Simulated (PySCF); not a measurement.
# Single-point calculation, with input and output: ZnO (charge −1)

The run: single-point calculation of ZnO, charge −1, multiplicity 2. Method and program: UHF/cc-pvdz-dk, cisd (PySCF 2.14.0).

The run did not end well.

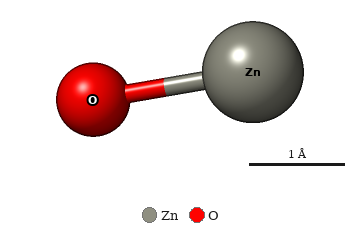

**Figure 1.** The structure as given in the input (ball-and-stick view, seen at a tilt). Sticks mark near contacts. Bond lengths as drawn: O–Zn 1.76 Å.

**Input file**
```python
from pyscf import gto, scf, ci

mol = gto.M(
    atom='Zn 0 0 0; O 0 0 1.758',
    basis='cc-pvdz-dk',
    charge=-1,
    spin=1,
    symmetry=True,
    verbose=3,
)
mf = scf.UHF(mol)
mf = mf.sfx2c1e()
mf = mf.density_fit(auxbasis='def2-universal-jkfit')
mf.max_cycle = 2
mf = mf.newton()
mf.kernel()
ci.CISD(mf).kernel()
mf.dip_moment()
print('orbital energies (hartree):', [e[max(0, n-3):n+3].round(4) for e, n in zip(mf.mo_energy, mol.nelec)])
```

Command:
```bash
OMP_NUM_THREADS=1 python input.py
```

**What the program printed**
```
SCF not converged.
SCF energy = -1869.11388476991 after 2 cycles  <S^2> = 0.80988382  2S+1 = 2.0590132

WARN: DF-UCISD for DFHF method <pyscf.df.df_jk.DFsfX2C1eSymAdaptedUHF object> is not available. Normal UCISD method is called.

E(UCISD) = -1869.80368146447  E_corr = -0.6897966945570313
Dipole moment(X, Y, Z, Debye):  0.00000,  0.00000, -3.18324
orbital energies (hartree): [array([-0.2061, -0.2061, -0.0556,  0.2452,  0.2452,  0.302 ]), array([-0.151 , -0.151 , -0.0689,  0.2473,  0.2575,  0.2575])]
```

**Outcome**

| quantity | value |
| --- | --- |
| outcome | not converged |
| SCF energy | −1869.113885 hartree |
| ⟨S²⟩ | 0.810 |
| hardware | 1 CPU thread, shared host |
| wall time | 6.3 s |

Some settings of this run were drawn to be unusual or wrong. The run did not converge. Its last values aren't those of a finished run. Notes on the run: DF-UCISD for DFHF method.

Hardware: one thread of Intel Xeon 6975P-C. The machine was shared with other jobs.
